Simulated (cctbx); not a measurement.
# What bonding does to the structure factors of MgCo₃C

MgCo₃C, cubic, space group Pm3̄m (No. 221), with a = 3.784 Å. Static structure factors of the conventional cell, from a PBE density from GPAW (a 550 eV cutoff and 6 × 6 × 6 k-points), are set against those of free spherical atoms at the same places. The cell and the atoms were relaxed with PBE first. The run is spin-polarised and started ferromagnetic. The right panel gives the relative changes of the structure factors for X-rays and for electrons, without the weakest reflections.

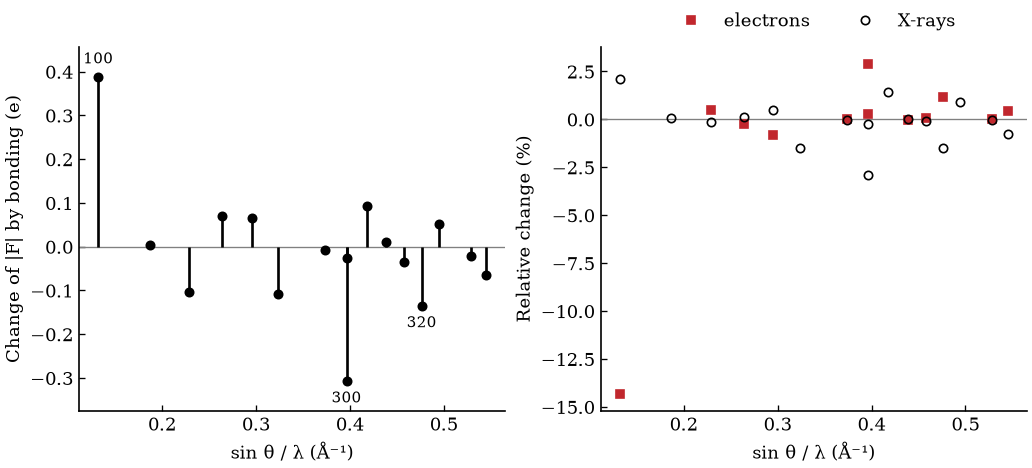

Among the reflections shown the largest change is on 100: |F| goes from 18.30 to 18.69 e, a change of +2.1 %. Electrons feel the nuclei and the electrons together, and at low angles the two nearly cancel, so the same change of density weighs more: for electrons the structure factor of 100 changes by −14.3 %, for X-rays by 2.1 %.

The structure is taken as given: this run doesn't tell whether it is the form that the compound takes at room conditions.

Unless a measurement is named, the values are calculated.

Measured cost of this study's runs, whether or not they are used above (MgCo3C), on shared hosts:

| program | run | level | atoms | k-mesh | cutoff | hardware | wall time |
| --- | --- | --- | --- | --- | --- | --- | --- |
| GPAW | SCF and density | PBE, spin-polarised | 5 | 6×6×6 | 550 eV | 4 MPI ranks of Intel Xeon Platinum 8581C at 2.30GHz (Emerald Rapids) | 15 s |
| cctbx | structure factors | – | – | – | – | 1 thread of Intel Xeon Platinum 8581C at 2.30GHz (Emerald Rapids) | 0.21 s |

Each time is that of one step. Some steps read the files of earlier runs, which need not all be listed here.
